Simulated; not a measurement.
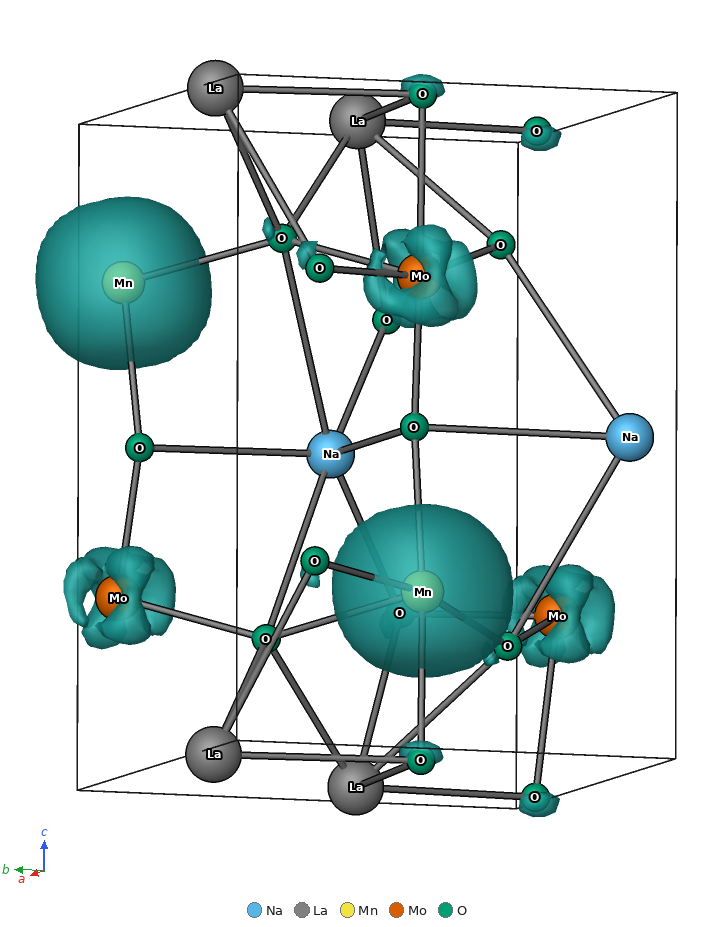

Figure. NaLaMnMoO6. Isosurfaces of the spin density at +0.1 (teal) and −0.1 e/Å³ (pink), seen at an oblique angle. Sticks mark near contacts.

Space group P2₁; a generated structure, not necessarily the stable one; the SCF solution may not be the lowest one; the program warned that another magnetic order may lie lower; spin-polarised.

These are results of DFT PBE, scalar-relativistic, plane waves, PAW, not measurements.

In a PAW calculation such maps are meaningful between the atoms, not at the nuclei.

### Where is the spin, and how is it ordered?

The largest spin moments sit on Mn: +3.8 μB (×2) in one cell of 20 atoms, with smaller moments on other sites: Mo (up to +0.20 μB) and O (up to +0.06 μB): parallel moments (a ferromagnetic arrangement) in this solution. The cell of the calculation (20 atoms) carries 10.0 μB of net spin moment. Only one sign reaches the isovalue.

The PBE cell relaxation behind this (20 atoms in its input) took 3 min of wall time on 12 threads of AMD EPYC 7R43 (Zen 3), with a peak memory of 3.9 GiB. The host was shared with other jobs. The program was a development build.
